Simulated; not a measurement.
All numbers are computed, not measured: scalar-relativistic Kohn-Sham, PBE, spin-unpolarised, spherical densities, point nucleus (the in-house radial solver). The occupation of the 5f shell is varied from Rf⁹⁺ ([Rn] 5f9) to Rf⁸⁺ ([Rn] 5f10), with spherical fractional occupations. Wanted, and plotted below: the total energy less the straight line between the end points, and the eigenvalue of 5f (the dashed line is minus the energy to take the whole electron out).

The curve is convex (below the straight line), with the largest deviation among the points computed, −2.89 eV, at 0.5. The end points differ by 150.7 eV, the energy to take the electron out. The eigenvalue, which is the slope of the energy (Janak's theorem), moves from −162.3 eV at 0 to −139.2 eV at 1; for a straight line it would stay constant, and a parabola would sag by an eighth of this change, scaled to a whole electron, 2.89 eV. Convexity is the mark of the delocalisation error, which puts fractional charges too low; for p, d and f shells the spherical spreading of the fraction adds to it.

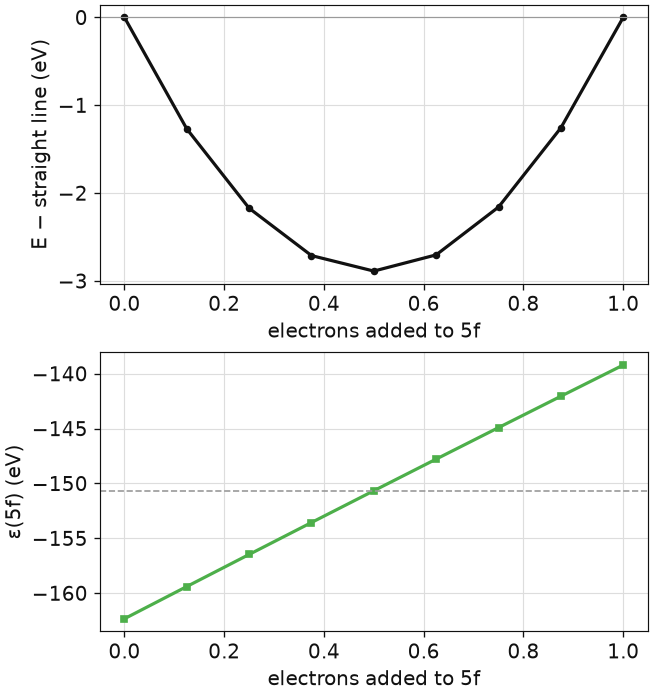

Time and hardware: 9 timed runs behind this took 0.18 s of wall time each, on one thread of Arm Neoverse V2. The hosts were shared with other jobs.
